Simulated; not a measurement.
AlBClO (doublet)

Input file:

```
crystal:
  periodic: [false, false, false]
  atoms:
    - {symbol: Al, position_ang: [0.449768, 0.941377, -1.910267]}
    - {symbol: B, position_ang: [0.480109, 2.830642, -2.883204]}
    - {symbol: Cl, position_ang: [-1.439203, 0.014236, -1.683618]}
    - {symbol: O, position_ang: [0.617667, 3.902472, -3.419156]}
basis:
  gaussian: {orbitals: def2-TZVPD}
magnetization: {spin_polarized: true, initial_magnetization: 1}
hamiltonian: {xc: pbe0}
output: {forces: true, orbitals: {seedname: orbitals}}
```

Command:

```sh
dft run input.yaml --threads 1 --pin off --max-ram 2610MiB --events-out events.jsonl --progress --plain --runs-dir runs
```

Geometry: B3LYP-D3(BJ)/def2-SVP.

These are results of an electronic-structure code, isolated molecule in a Gaussian basis; Kohn-Sham density functional theory, functional PBE0, not measurements.

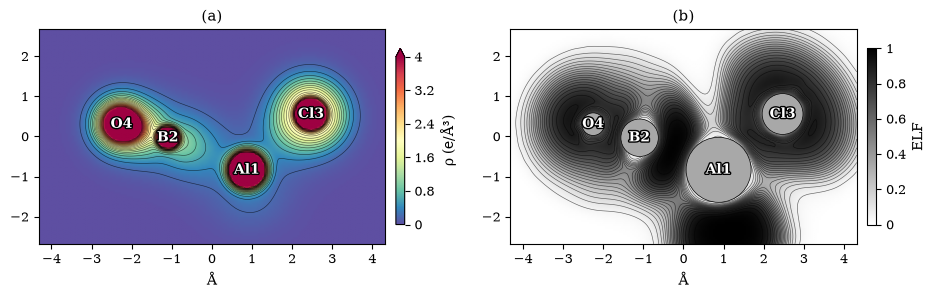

Figure 1. (a) electron density; (b) electron localisation function on the molecular plane. Grey discs cover the atomic cores in the ELF map.

> Interpret the plot.

The section cuts through Al, B, Cl and O sites.
B–O (1.21 Å): ρ is about 3 e/Å³ halfway; the ELF peaks at about 0.85 between the atoms (a short, strongly polar bond).
Al–Cl (2.12 Å): the density is about 0.71 e/Å³ at the midpoint; the ELF peaks at about 0.85 in the valence shell of Cl, 0.9 Å from its nucleus, and is about 0.80 at the midpoint.
Al–B (2.13 Å): ρ at the midpoint is about 0.55 e/Å³; the ELF peaks at about 1 between the atoms; a covalent bond.
The ELF also peaks beside Cl3 and O4, away from the bonds: non-bonding electrons, paired or unpaired.

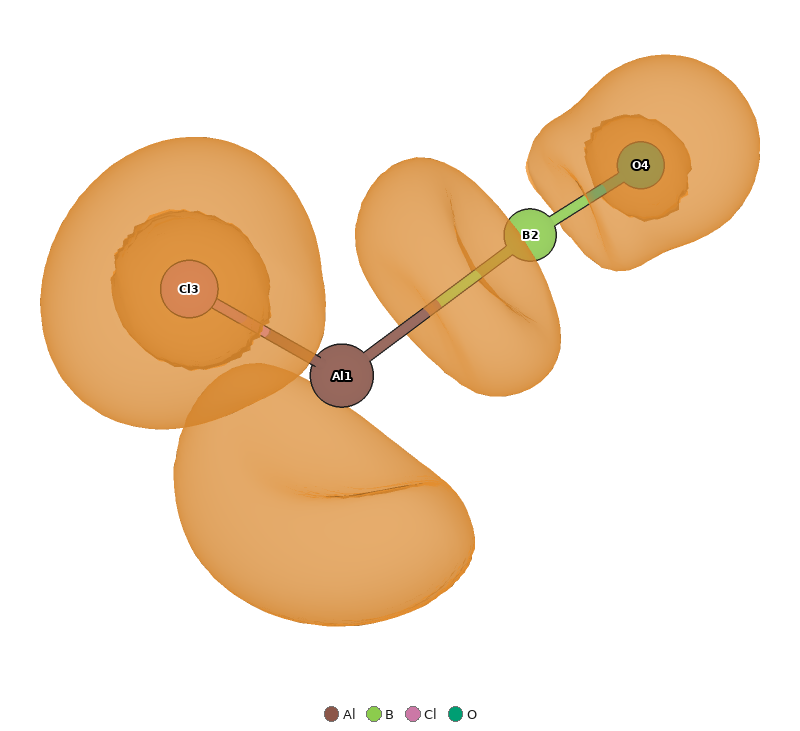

Figure 2. Isosurface of the electron localisation function at 0.75 (orange), seen at a tilt. Only the valence region is drawn (cores and ρ < 0.01 e/Å³ removed).

> Where are the electrons localised?

The surface consists of one lobe of the valence shell of B pointing towards Al (polar bonds), one region on Cl in which the atom's valence shell and bonds are merged, one region on O in which the atom's valence shell and bonds are merged and one lobe on Al, pointing away from the bonds (non-bonding electrons).

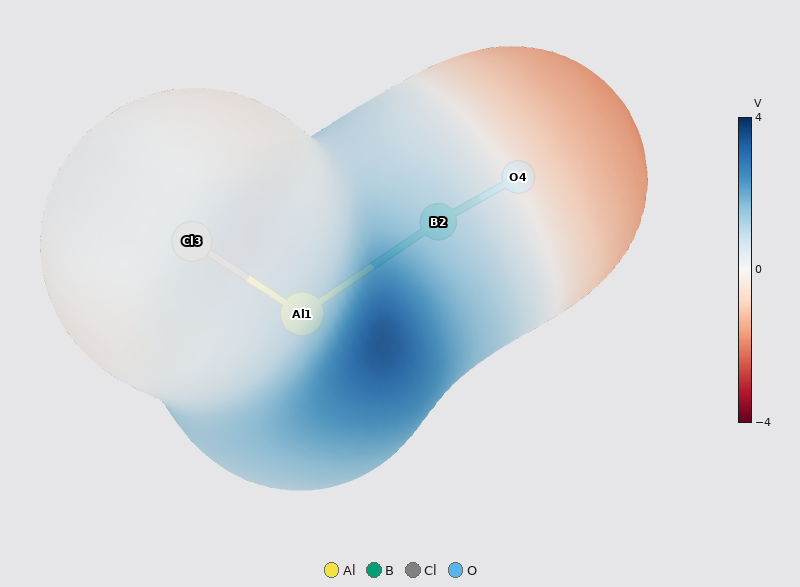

Figure 3. The electrostatic potential painted on the density surface at 0.002 e/bohr³, seen at a tilt; the colour scale runs from red (negative) to blue (positive).

> Describe the electrostatic potential map.

The most negative region (about −1.7 V) lies over O4, the most positive (about +3.4 V) over Al1. O4 is a likely acceptor of a hydrogen bond.

Timing: the run behind this (4 atoms in its input) took 20 s on one thread of Intel Xeon at 2.5 GHz (Skylake/Cascade Lake). The host was shared, so the time is rough. The program was a development build.
